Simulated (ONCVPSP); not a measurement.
| Quantity | Value |
| --- | --- |
| Element | curium |
| Generator | ONCVPSP 4.0.1 |
| Type | optimised norm-conserving Vanderbilt (ONCV) |
| Functional | PBEsol |
| Relativity | scalar-relativistic |
| Frozen core | [Xe] 4f14 5d10 |
| Valence charge | 18 |
| Reference configuration | 5f6.5 6s2 6p6 6d1.5 7s2 |
| Partial waves | 6s+7s: rc 2.45 bohr, ncon 4, nbas 8, qcut 6.3 1/bohr, 2 projectors; 6p: rc 2.70 bohr, ncon 4, nbas 9, qcut 6 1/bohr, 2 projectors, debl 0.6 Ha; 6d: rc 2.55 bohr, ncon 5, nbas 8, qcut 4 1/bohr, 1 projector; 5f: rc 1.80 bohr, ncon 3, nbas 7, qcut 8.1 1/bohr, 1 projector |
| Local potential | polynomial inside 1.30 bohr (lpopt 5, dvloc0 0 Ha) |
| Core correction | polynomial model core, fcfact 0.3 |

In the p channel the program set the typed energies aside and used -1.000, 0.250 Ha.

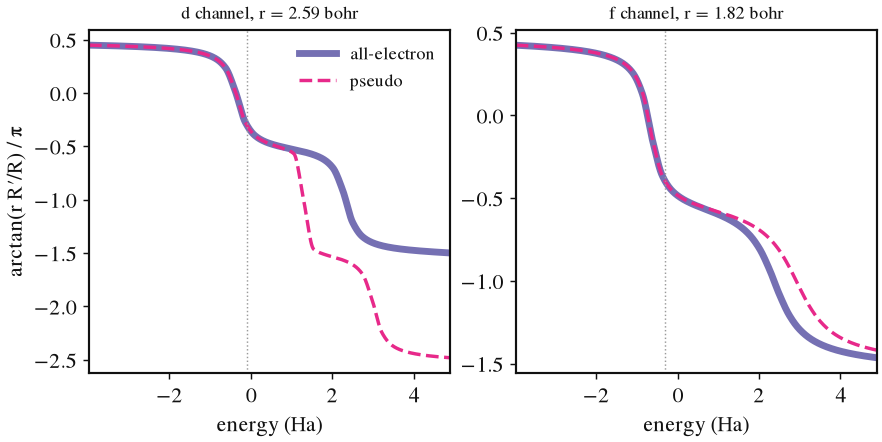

Unwrapped phase arctan(r R′/R) in units of π against energy, all-electron (solid) and pseudo (dashed); the pseudo phase is matched to the all-electron one at the reference energy. Here R(r) is the radial function. The dotted line marks the reference energy of the channel.

Q: List the energies at which the logarithmic derivative diverges. (There the phase passes a half-integer multiple of π.)

A: d: all-electron at 0.7 Ha, pseudo at 0.6 and 1.7 Ha; f: all-electron at 0.1 Ha, pseudo at 0.1 Ha.

Q: Over which energies does the pseudo-atom scatter like the all-electron atom (phases within 0.05 rad)?

A: d: up to about 0.9 Ha; f: up to about 1.0 Ha.

The potential isn't sound: its ghost test gives GHOST(-) flagged for s at -85.3 eV; GHOST(+) flagged for p at 38.1 eV.

Timing: the ONCVPSP run behind this took 6.2 s of wall time on one thread (processor not recorded).
